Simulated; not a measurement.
**Ionisation potential and electron affinity of SnSO (1T monolayer (Janus))**

Aim: where the band edges of SnSO (1T monolayer (Janus)) lie below the vacuum, level by level.

Main program and level: unnamed code; density functionals and G0W0, plane waves, PAW, Coulomb interaction cut off across the vacuum.

### 1. The starting structure

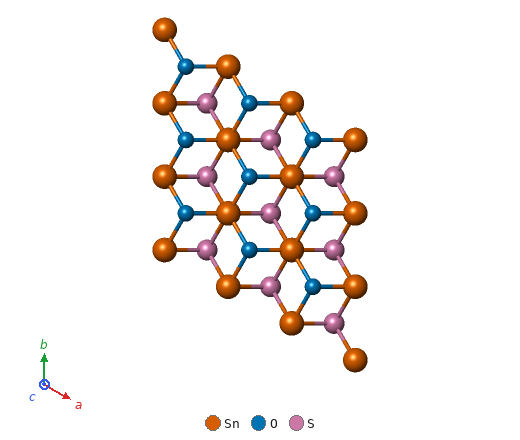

Start, viewed from above; tin orange, oxygen blue, sulfur pink. 3×3×1 cells are drawn. Some periodic images of atoms are drawn too.

The cell holds 3 atoms: 1 Sn, 1 O and 1 S. Cell: a = 3.463 Å, b = 3.463 Å, c = 28.200 Å, α = 90.0°, β = 90.0°, γ = 120.0°. Vacuum lies along c.

The structure was relaxed with PBE. The runs that relaxed it are not among those shown. The Coulomb interaction is cut off across the vacuum.

### 2. PBE, 6×6×1 mesh

Levels along a band path, at the cheap level, show where the edges lie and whether the meshes to come will hold them.

This step: DFT, PBE, plane waves, PAW; PAW set soft_1.

File input.yaml:

```yaml
crystal:
  lattice:
    - [3.4627542036, 0.0, 0.0]
    - [-1.7313771018, 2.9988331074, 0.0]
    - [0.0, 0.0, 28.2]
  atoms:
    - { symbol: Sn, position: [0.0, 0.0, 0.5105366103] }
    - { symbol: O, position: [0.3333333333, 0.6666666667, 0.5439475184] }
    - { symbol: S, position: [0.6666666667, 0.3333333333, 0.4560524816] }
  periodic: [true, true, false]
kpoints:
  mp_grid: { grid: [6, 6, 1] }
  band_path:
    path:
      - [0, 0, 0]
      - [0.5, 0, 0]
      - [0.3333333333333, 0.3333333333333, 0]
      - [0, 0, 0]
    npoints: 10
hamiltonian:
  xc: pbe
  pseudopotentials: { kind: paw, paw: { folder: soft_1 } }
scf:
  occupations: { method: fermi_dirac, width: 0.02 }
  n_extra_bands: 5
output:
  eigenvalues: true
  write_density: true
  write_potential: true
  elf: true
  volumetric_format: npy
```

Started as:

```sh
$ dft run input.yaml --threads 4 --pin off --max-ram 17510MiB --backend cpu --events-out ev --progress --plain --runs-dir out
```

Numbers of over 12 decimals in the logs are rounded to 6 here.

Log:

```text
scf.n_extra_bands = 5 over 13 filled bands (N_el = 26.0): the run solves 18 bands
Engine: dft, aarch64-unknown-linux-gnu
Pseudopotentials: kind: paw
Pseudopotential: Sn, paw, valence charge 14, recommended cutoff 420 eV (normal), soft_1/Sn.paw
Pseudopotential: O, paw, valence charge 6, recommended cutoff 420 eV (normal), soft_1/O.paw
Pseudopotential: S, paw, valence charge 6, recommended cutoff 420 eV (normal), soft_1/S.paw
Functional definition: PBE
  parameter kappa = 0.804
  parameter beta = 0.066725
  exchange = pbe_x(kappa = kappa, mu = beta*pi^2/3)
  correlation = pbe_c(beta = beta)
Crystal: 3 atoms, lattice volume = 292.835 Å³
Basis set: ecut = 420 eV, 5741 PW (Γ)
Bands: 18, of which v1, the nominal top of the filled ones, is band 13 counted from 1 (12 counted from 0)
Symmetry: 6 space group operations
Space group: P3m1 (ITA 156), of the structure as read, at distance tolerance 6.6e-5 Å
k-points: 7 of 36 (time reversal used)
Non-local potential: Sn, projectors of the file, l = 0: 2, l = 1: 2, l = 2: 2, l = 3: 1
Non-local potential: O, projectors of the file, l = 0: 2, l = 1: 2, l = 2: 1
Non-local potential: S, projectors of the file, l = 0: 2, l = 1: 2, l = 2: 1
PAW form: soft (Blöchl's): semilocal exchange-correlation on the pseudo side does not see the compensation charge
PAW one-centre angular grid: Sn, 590 points (default); XC on 64 Gauss nodes
PAW one-centre angular grid: O, 110 points (default); XC on 64 Gauss nodes
PAW one-centre angular grid: S, 110 points (default); XC on 64 Gauss nodes
Initial density: superposition of atomic densities (neutral atoms: chi_scale 0, normalization atom)
Initial wavefunctions: pseudopotential atomic-orbital guess
Functional: x = pbe(κ = 0.804, μ = 0.219515), c = pbe(β = 0.066725)
SCF iter   1: F=—  HF=-7495.523143 eV  |F-HF|=—  |Δ(HF+E_count)|=         —  Δρ=4.68e-2  dr2=7.49e0  ethr=3.10e-3  ⟨swp⟩=16.6  Hψ=1319  notcnv=0
preconditioner: auto → none  [insulator: Δε(μ)=1.372 eV  Ē_g=17.630 eV  σ=0.020 eV  W_gap=1.00  n_scr=16 (ndim 8)  ℏωp=11.1 eV  f_vac=0.778  D(μ)=0.00/eV (n_scr^D=0)  ε∞_Penn≈1.4]
SCF iter   2: F=—  HF=-7495.299414 eV  |F-HF|=—  |Δ(HF+E_count)|=   2.24e-1  Δρ=5.69e-2  dr2=1.23e1  ethr=3.10e-3  ⟨swp⟩=5.6  Hψ=467  notcnv=0  defer=7
SCF iter   3: F=—  HF=-7493.948855 eV  |F-HF|=—  |Δ(HF+E_count)|=    1.35e0  Δρ=1.40e-2  dr2=2.93e0  ethr=3.10e-3  ⟨swp⟩=5.9  Hψ=443  notcnv=0  defer=6
SCF iter   4: F=—  HF=-7493.600596 eV  |F-HF|=—  |Δ(HF+E_count)|=   3.48e-1  Δρ=8.12e-3  dr2=1.91e-1  ethr=3.10e-3  ⟨swp⟩=3.7  Hψ=220  notcnv=0  defer=6
SCF iter   5: F=—  HF=-7493.587462 eV  |F-HF|=—  |Δ(HF+E_count)|=   1.31e-2  Δρ=3.20e-3  dr2=3.90e-2  ethr=7.35e-4  ⟨swp⟩=4.6  Hψ=350  notcnv=0  defer=6
SCF iter   6: F=—  HF=-7493.581998 eV  |F-HF|=—  |Δ(HF+E_count)|=   5.46e-3  Δρ=1.10e-3  dr2=5.68e-3  ethr=1.50e-4  ⟨swp⟩=4.1  Hψ=275  notcnv=0  defer=6
SCF iter   7: F=—  HF=-7493.581289 eV  |F-HF|=—  |Δ(HF+E_count)|=   7.08e-4  Δρ=2.02e-4  dr2=1.65e-4  ethr=2.19e-5  ⟨swp⟩=3.9  Hψ=260  notcnv=0  defer=6
SCF iter   8: F=—  HF=-7493.581328 eV  |F-HF|=—  |Δ(HF+E_count)|=   3.84e-5  Δρ=4.59e-5  dr2=7.78e-6  ethr=6.35e-7  ⟨swp⟩=3.4  Hψ=267  notcnv=0  defer=6
SCF iter   9: F=—  HF=-7493.581379 eV  |F-HF|=—  |Δ(HF+E_count)|=   5.16e-5  Δρ=1.43e-5  dr2=1.41e-6  ethr=2.99e-8  ⟨swp⟩=3.1  Hψ=266  notcnv=0  defer=6
SCF iter  10: F=—  HF=-7493.581379 eV  |F-HF|=—  |Δ(HF+E_count)|=   1.95e-7  Δρ=4.31e-6  dr2=1.82e-7  ethr=5.42e-9  ⟨swp⟩=2.6  Hψ=217  notcnv=0  defer=6
SCF iter  11: F=-7493.581379 eV  HF=-7493.581379 eV  |F-HF|=2.97e-9  |Δ(HF+E_count)|=   3.41e-8  Δρ=1.23e-6  dr2=3.61e-9  ethr=3.85e-10  ⟨swp⟩=15.3  Hψ=594  notcnv=0
SCF 1 converged in 11 iterations: F = -7493.581379 eV  dr2 = 3.61e-9
[...]
NSCF: frozen V_eff on 31 k-points
WARN: The output density's exchange-correlation potential varies sharply where the density is thin. Do not read a vacuum level from v_tot or v_xc, or from such a field of the output density. On a cell that repeats whose density bears no net charge and no dipole along the vacuum's axis use v_es (v_loc + v_h of the components); under efield.dipole_correction with no amplitude use v_es + v_field, which holds any externa [...]
SCF converged after 11 iterations
Free energy (F): -7493.581379 eV
Harris-Foulkes:  -7493.581379 eV  (|F-HF|=2.97e-9)
Internal energy: -7493.581379 eV  (E = F + TS)
E sigma→0 (E₀):  -7493.581379 eV
Fermi energy:    -5.942325 eV
--- Per-component energies (eV) ---
  E_band       = -474.321706
  E_kinetic    = 441.253049
  E_local      = -36289.032871  (includes V_loc(G=0)·N_el)
  E_nonlocal   = 231.877568
  E_hartree    = 17887.031126
  E_xc         = -284.884034
  E_vxc        = -252.578436  (∫ρ·V_xc dr)
  E_paw        = -5143.145916  (= ΣΔE_a)
  E_vpaw       = -379.905021  (= ΣTr[D̂ρ^β])
  E_aug_tail   = 0.001015  (compensation charges beyond the density's cutoff)
  E_ewald      = 15663.318683
  E_smearing   = -0.000000  (= −TS)
  E_closure    = 0.000000  (closes the sum)
  Σ components = -7493.581379   (vs F -7493.581379, Δ=0.00e0)
--- Band table (eV; the first three rows and the last of 7) ---
  k-point 0: bands = [... 9 lower, -9.0106, -7.9746, -6.3767, -6.3767, -5.5218, -1.7730 (-1.7730°), -0.4259 (-0.4306°), -0.2252, ... 1 higher]
  k-point 1: bands = [... 9 lower, -9.2872, -7.8901, -7.6725, -6.5983, -4.6407, -1.5036 (-1.5035°), -0.1905 (-0.1917°), 0.2080, ... 1 higher]
  k-point 2: bands = [... 9 lower, -9.8118, -8.8375, -7.6090, -6.9280, -4.1490, -1.8036, 0.1937 (0.1937°), 1.2478, ... 1 higher]
  k-point 6: bands = [... 9 lower, -10.3908, -10.0076, -7.8067, -7.3797, -3.4369, -0.3365, 0.5569, 0.7769, ... 1 higher]
  ° read free of the cell's end (the report's vacuum.weakly_bound_levels)
```

Run time: 4.2 s. Hardware: 4 threads of Arm Neoverse V1, shared host; peak memory 0.48 GiB; 15 s of CPU time.

Reading the cycles: dr2 is the Hartree energy of the density residual (eV), the measure of convergence; HF is the Harris–Foulkes estimate of the energy, which meets the free energy F at convergence.

This step gave:

```yaml
filled_bands: 13
gap: 0.8549 eV
valence_top_at: Γ
conduction_bottom_at: Γ
least_direct_gap: 0.8549 eV
cell_height: 28.20 Å
thickness_between_outer_atoms: 2.479 Å
ionisation_potential_top_face: 6.432 eV
electron_affinity_top_face: 5.577 eV
```

The gap is direct, at Γ.

The planar mean of the electrostatic potential energy by height above the sheet's middle:

```
height above the sheet's middle (Å)  planar mean of the electrostatic potential energy (eV)
                                 -8                                                 -0.0549
                                 -7                                                 -0.0549
                                 -6                                                 -0.0547
                                 -5                                                 -0.0554
                                 -4                                                 -0.0613
                                 -3                                                  -0.218
                                 -2                                                   -4.14
                                 -1                                                   -12.5
                                  0                                                   -13.1
                                  1                                                   -15.5
                                  2                                                   -1.67
                                  3                                                -0.00440
                                  4                                                  0.0520
                                  5                                                  0.0551
                                  6                                                  0.0546
                                  7                                                  0.0549
                                  8                                                  0.0549
```

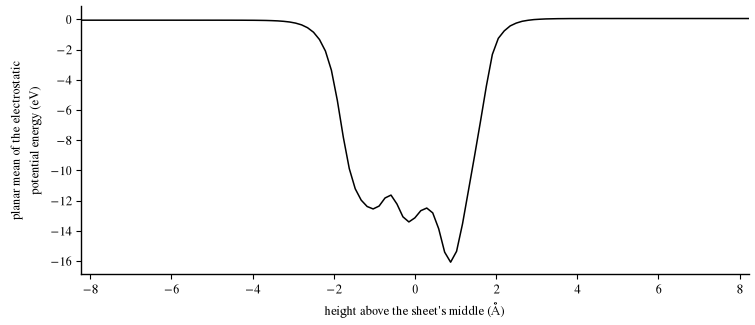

Planar mean of the electrostatic potential energy against height above the sheet's middle.

### 3. HSE06, 6×6×1 mesh

The screened hybrid is the usual rung above semilocal functionals: a quarter of exact exchange, cut off beyond a few ångström.

This step: DFT, HSE06, plane waves, PAW; PAW set soft_1.

File input.yaml:

```yaml
crystal:
  lattice:
    - [3.4627542036, 0.0, 0.0]
    - [-1.7313771018, 2.9988331074, 0.0]
    - [0.0, 0.0, 28.2]
  atoms:
    - { symbol: Sn, position: [0.0, 0.0, 0.5105366103] }
    - { symbol: O, position: [0.3333333333, 0.6666666667, 0.5439475184] }
    - { symbol: S, position: [0.6666666667, 0.3333333333, 0.4560524816] }
  periodic: [true, true, false]
kpoints:
  mp_grid: { grid: [6, 6, 1] }
  band_path:
    path: [[0.0, 0.0, 0.0], [0.5, 0.0, 0.0], [0.3333333333, 0.3333333333, 0.0]]
    npoints: 1
hamiltonian:
  xc: hse06
  pseudopotentials: { kind: paw, paw: { folder: soft_1 } }
scf:
  occupations: { method: fixed }
  n_extra_bands: 5
  convergence: { dr2_threshold: 1.0e-10 }
output:
  eigenvalues: true
```

Log:

```text
[...]
davidson cushion auto → on  (no smearing: the cushion is to keep the highest requested band from converging to the state above it; pin scf.eigensolver.cushion to override)
Crystal: 3 atoms, lattice volume = 292.835 Å³
Basis set: ecut = 420 eV, 5741 PW (Γ)
Bands: 18, of which v1, the nominal top of the filled ones, is band 13 counted from 1 (12 counted from 0)
Symmetry: 6 space group operations
[...]
k-points: 7 of 36 (time reversal used)
[...]
iter 1 solved again at ethr=2.92e-2 eV; its pass at ethr=1.00e-1 eV (dr2=7.58e0 eV) is discarded
[...]
SCF iter   8: F=-7493.583373 eV  HF=-7493.583416 eV  |F-HF|=4.31e-5  |Δ(HF+E_count)|=   2.44e-6  Δρ=1.07e-4  dr2=5.54e-5  ethr=5.46e-7  ⟨swp⟩=4.7  Hψ=428  notcnv=0  defer=2
SCF 1 stopped early in 8 iterations: F = -7493.583373 eV  dr2 = 5.54e-5
[...]
NSCF: frozen V_eff on 3 k-points
hybrid SCF converged: 2 outer / 16 inner (+8 warm-up), last move |dexx| = 5.89e-7 eV, tail = 1.03e-8 eV
Stability not checked: this state was not tested for a lower state beside it, because the functional holds exact exchange (a hybrid, or Hartree-Fock), whose exchange loop this test does not read (fock_operator; see scf.lower_state_search)
Free energy (F): -7497.882179 eV
Frozen-core exchange: fock
[...]
Internal energy: -7497.882179 eV  (E = F + TS)
E sigma→0 (E₀):  -7497.882179 eV
Fermi energy:    -7.014749 eV
[...]
--- Band table (eV; the first three rows and the last of 7) ---
  k-point 0: bands = [... 9 lower, -10.0521, -9.0734, -7.0147, -7.0147, -5.2809, -1.3648, -0.2793, -0.1254, ... 1 higher]
  k-point 1: bands = [... 9 lower, -10.3466, -8.8333, -8.5277, -7.2590, -4.3246, -1.0607, 0.0202, 0.3448, ... 1 higher]
  k-point 2: bands = [... 9 lower, -10.9053, -9.8814, -8.5611, -7.6321, -3.7653, -1.3759, 0.6499, 1.4859, ... 1 higher]
  k-point 6: bands = [... 9 lower, -11.5971, -11.0398, -8.8679, -8.1303, -2.9434, 0.1784, 1.2069, 1.4239, ... 1 higher]
  the weakly bound empty levels are not read free of the cell's end (exact_exchange)
```

Elapsed: 58 s, on 4 threads; peak memory 3.6 GiB.

This step gave:

```yaml
gap: 1.734 eV
valence_top_at: Γ
conduction_bottom_at: Γ
least_direct_gap: 1.734 eV
cell_height: 28.20 Å
thickness_between_outer_atoms: 2.479 Å
ionisation_potential_top_face: 7.043 eV
electron_affinity_top_face: 5.309 eV
exact_exchange_fraction: 0.25
```

The gap stands +0.88 eV against PBE.

### 4. PBE0, 6×6×1 mesh

PBE0 differs from HSE06 by long-range exchange, so the pair shows what that tail is worth.

This step: DFT, PBE0, plane waves, PAW; PAW set soft_1.

input.yaml, as its differences from that of step 3:

```diff
@@ -16,3 +16,3 @@
 hamiltonian:
-  xc: hse06
+  xc: pbe0
   pseudopotentials: { kind: paw, paw: { folder: soft_1 } }
@@ -21,4 +21,7 @@
   n_extra_bands: 5
-  convergence: { dr2_threshold: 1.0e-10 }
 output:
   eigenvalues: true
+  write_density: true
+  write_potential: true
+  elf: true
+  volumetric_format: npy
```

Log:

```text
[...]
Crystal: 3 atoms, lattice volume = 292.835 Å³
Basis set: ecut = 420 eV, 5741 PW (Γ)
Bands: 18, of which v1, the nominal top of the filled ones, is band 13 counted from 1 (12 counted from 0)
Symmetry: 6 space group operations
[...]
k-points: 7 of 36 (time reversal used)
[...]
k-point 0: bands = [... 9 lower, -10.4413, -9.4791, -7.3862, -7.3862, -4.9538, -1.0249, -0.0937, 0.0207, ... 1 higher]
  k-point 1: bands = [... 9 lower, -10.7406, -9.2333, -8.9197, -7.6330, -3.9779, -0.7083, 0.2431, 0.5037, ... 1 higher]
  k-point 2: bands = [... 9 lower, -11.3051, -10.2909, -8.9575, -8.0111, -3.4080, -1.0231, 0.9956, 1.7146, ... 1 higher]
  k-point 6: bands = [... 9 lower, -12.0190, -11.4540, -9.2727, -8.5183, -2.5674, 0.5467, 1.5815, 1.8003, ... 1 higher]
  the weakly bound empty levels are not read free of the cell's end (exact_exchange)
[key lines of the parts left out:]
Free energy (F): -7497.419277 eV
Fermi energy:    -7.386201 eV
```

Run time: 56 s. Hardware: 4 threads; peak memory 3.6 GiB.

This step gave:

- gap: 2.432 eV
- valence top at: Γ
- conduction bottom at: Γ
- least direct gap: 2.432 eV
- ionisation potential (top face): 7.416 eV
- electron affinity (top face): 4.984 eV

The gap stands +1.58 eV against PBE.

(Continued in part 2 of 2.)

[Paths, hosts, dates, memory and timing lines, banners, echoed tables and standing remarks are left out of the program output.]

[Logs are printed without paths, hosts, clocks, repeated set-up lines and the standing remarks that a program may print on its own settings, such as how far it seeks lower states.]

[Runs of the session that timed out or met a known fault of the program may be left out.]

[Cells called generated may have been cut or substituted from an entry of the Crystallography Open Database or the Materials Project.]

[Hosts, paths, dates, database ids (printed as entryN), source tags and the programs' standing remarks are cut or masked in the printed files.]
